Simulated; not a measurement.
Run report: CH$_{4}$AlFSi, single-point calculation

The run: single-point calculation of CH$_{4}$AlFSi. Method and program: RKS PBE0-DH/aug-cc-pVDZ.

The geometry comes from this level: PBE0-D4/def2-TZVP.

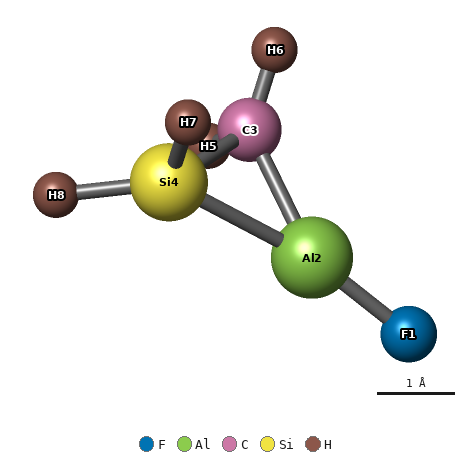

**Figure 1.** The structure (ball-and-stick view, seen at a tilt; atoms are numbered from 1 in the order of the input). Sticks mark near contacts. Bond lengths as drawn: Al–C 1.93 Å, Al–F 1.64 Å, Al–Si 2.31 Å, C–H 1.09 to 1.10 Å, C–Si 1.95 Å and H–Si 1.49 Å.

**What the run reported**

- outcome: refused by the program
- hardware: 2 threads of Intel Xeon, 15 GiB of memory available, shared host

**Diagnosis**

This input holds a deliberate fault: key. The program refused the input: “YAML parse error: error: line 15 column 1: unknown field `multiplicity`, expected one of crystal, accuracy, basis, kpoints, hamiltonian, magnetization, projection, total_charge, correlation, batch, efield, external_charges, scf, relax, neb, saddle, md, ramp, phonons, dielectric, real_time, elastic, …”

**The input**
```yaml
crystal:
  periodic: [false, false, false]
  atoms:
    - {symbol: F, position_ang: [-0.646929, 0.298264, 3.010241]}
    - {symbol: Al, position_ang: [-0.382161, 0.026436, 1.410700]}
    - {symbol: C, position_ang: [0.639678, 0.673699, -0.089077]}
    - {symbol: Si, position_ang: [-0.468073, -0.784149, -0.753025]}
    - {symbol: H, position_ang: [1.665888, 0.300660, 0.051476]}
    - {symbol: H, position_ang: [0.682839, 1.617007, -0.631680]}
    - {symbol: H, position_ang: [-1.593440, -0.278612, -1.587122]}
    - {symbol: H, position_ang: [0.194299, -1.910305, -1.467312]}
basis:
  gaussian: {orbitals: aug-cc-pVDZ}
hamiltonian: {xc: {name: PBE0-DH}}
multiplicity: 3
output: {forces: true}
```

Launched with:
```bash
dft run in.yaml --threads 2 --pin off --events-out ev --progress --plain --max-ram 4352MiB
```

**Output**
```
Error: YAML parse error: error: line 15 column 1: unknown field `multiplicity`, expected one of crystal, accuracy, basis, kpoints, hamiltonian, magnetization, projection, total_charge, correlation, batch, efield, external_charges, scf, relax, neb, saddle, md, ramp, phonons, dielectric, real_time, elastic, magnetic_configurations, gw, evaluate, workflow, output, checkpoint, execution
  --> <input>:15:1
   |
13 |   gaussian: {orbitals: aug-cc-pVDZ}
14 | hamiltonian: {xc: {name: PBE0-DH}}
15 | multiplicity: 3
   | ^ unknown field `multiplicity`, expected one of crystal, accuracy, basis, kpoints, hamiltonian, magnetization, projection, total_charge, correlation, batch, efield, external_charges, scf, relax, neb, saddle, md, ramp, phonons, dielectric, real_time, elastic, magnetic_configurations, gw, evaluate, workflow, output, checkpoint, execution
16 | output: {forces: true}
   |
```

The run behind this (8 atoms in its input) lasted 0.05 s of wall time on 2 threads of Intel Xeon 6975P-C. The machine was shared, and the program was a development build.
